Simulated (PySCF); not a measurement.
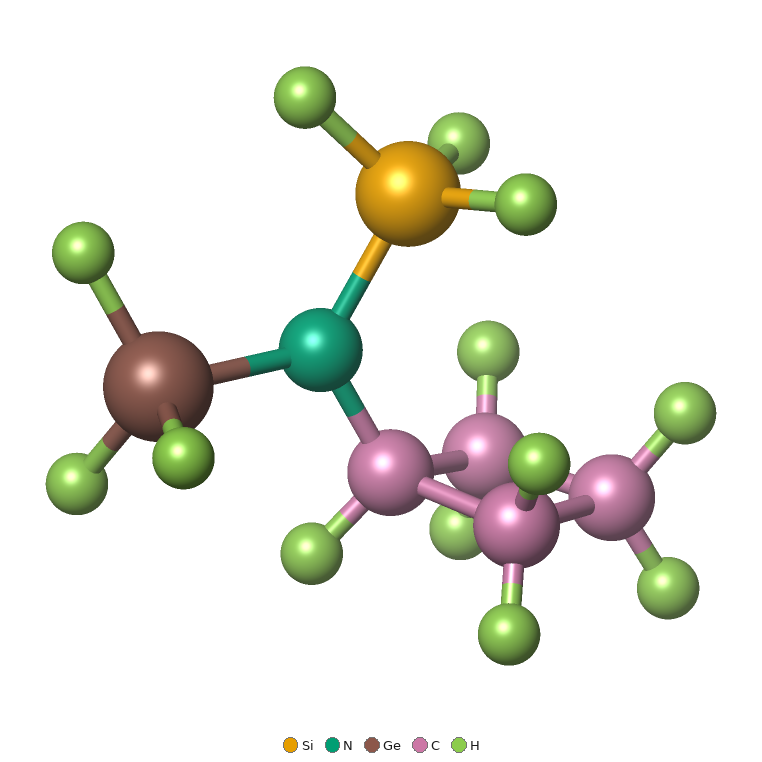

The picture shows a molecular structure as a ball-and-stick model. Every bond is drawn as one stick, whatever its order.

The geometry was computed by an optimisation with GFN2-xTB. No frequency run is at hand to confirm it as a minimum.

**Count the atoms of each element.**

C4H13GeNSi, 20 atoms: 4 carbon, 13 hydrogen, 1 germanium, 1 nitrogen and 1 silicon.

**What is its SMILES?**

[SiH3][N]([GeH3])C1CCC1

**Name functional groups in it.**

Among them: Si–H bond, Si–N bond.

The parts below concern this one geometry. Atoms keep their numbers from picture to picture.

**Shape**

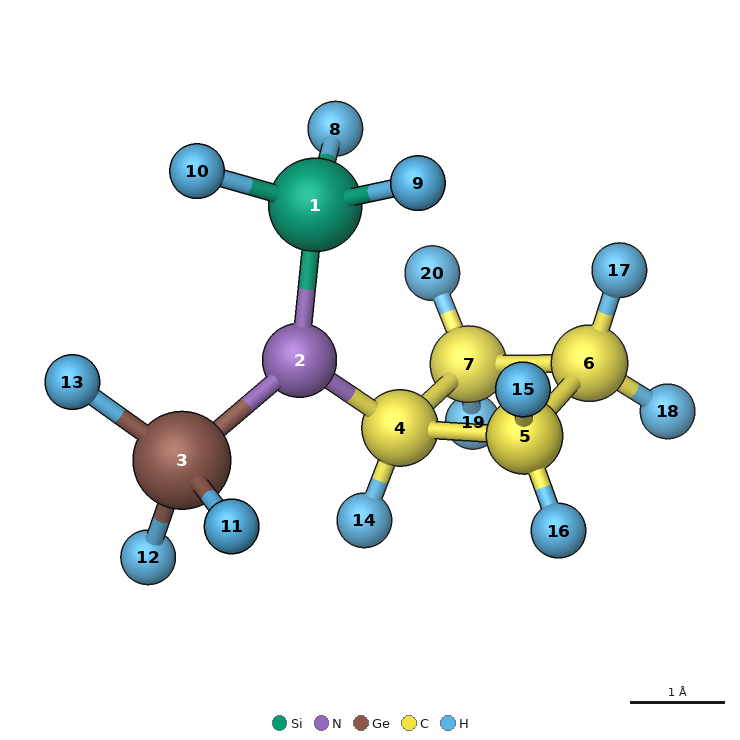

The atoms are numbered. No frequency run is at hand to confirm it as a minimum.

Give the bond lengths. Leave out bonds to hydrogen.

```tsv
bond	length (Å)
Si1–N2	1.736
N2–Ge3	1.832
N2–C4	1.444
C4–C5	1.545
C4–C7	1.541
C5–C6	1.535
C6–C7	1.535
```

**Charges**

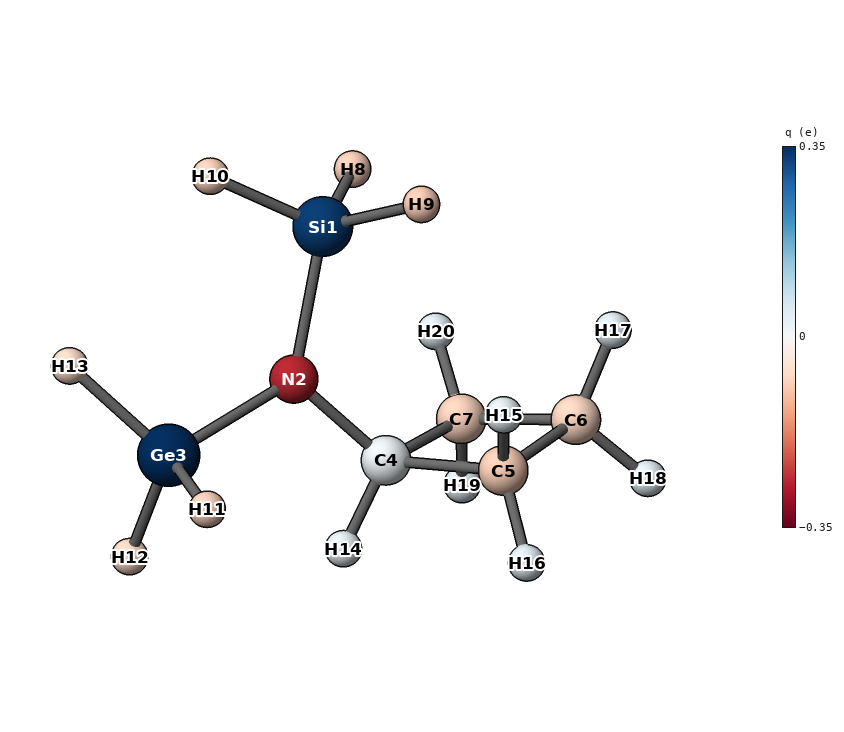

Atoms are coloured by their Hirshfeld charges. No frequency run is at hand to confirm it as a minimum. Properties computed with PBE0/pcSseg-1, gas phase (PySCF 2.14.0).

Give the Hirshfeld charges atom by atom.

```json
{"atom": "Si1", "value (e)": "0.33"}
{"atom": "N2", "value (e)": "−0.26"}
{"atom": "Ge3", "value (e)": "0.35"}
{"atom": "C4", "value (e)": "0.02"}
{"atom": "C5", "value (e)": "−0.08"}
{"atom": "C6", "value (e)": "−0.07"}
{"atom": "C7", "value (e)": "−0.08"}
{"atom": "H8", "value (e)": "−0.08"}
{"atom": "H9", "value (e)": "−0.09"}
{"atom": "H10", "value (e)": "−0.08"}
{"atom": "H11", "value (e)": "−0.08"}
{"atom": "H12", "value (e)": "−0.07"}
{"atom": "H13", "value (e)": "−0.06"}
{"atom": "H14", "value (e)": "0.03"}
{"atom": "H15", "value (e)": "0.03"}
{"atom": "H16", "value (e)": "0.04"}
{"atom": "H17", "value (e)": "0.04"}
{"atom": "H18", "value (e)": "0.04"}
{"atom": "H19", "value (e)": "0.04"}
{"atom": "H20", "value (e)": "0.04"}
```

**Electronic properties**

No frequency run is at hand to confirm it as a minimum. Properties computed with PBE0/pcSseg-1, gas phase (PySCF 2.14.0).

**Estimate the dipole moment.**

0.74 D.

**Estimate the HOMO–LUMO gap.**

6.99 eV.

**What is the HOMO energy (Kohn–Sham orbital)?**

−6.60 eV.

**NMR shielding**

The questions are on isotropic NMR shieldings of the H atoms. No frequency run is at hand to confirm it as a minimum. Level of theory: GIAO PBE0/pcSseg-1 NMR shielding, non-relativistic, gas phase (PySCF 2.14.0).

Give the isotropic NMR shieldings of the H atoms atom by atom.

| atom | σ (ppm) |
| --- | --- |
| H8 | 26.71 |
| H9 | 26.78 |
| H10 | 27.23 |
| H11 | 27.06 |
| H12 | 27.41 |
| H13 | 27.18 |
| H14 | 28.10 |
| H15 | 29.46 |
| H16 | 29.18 |
| H17 | 29.62 |
| H18 | 29.81 |
| H19 | 29.22 |
| H20 | 29.09 |

The geometry is semi-empirical. Around Ge, Si such bond lengths and angles can be off by a tenth of an ångström or more and by several degrees, and values that hang on the shape move with them.

The PBE0/pcSseg-1 NMR shielding run behind this (20 atoms in its input) took 74 s of wall time on one thread (processor not recorded).
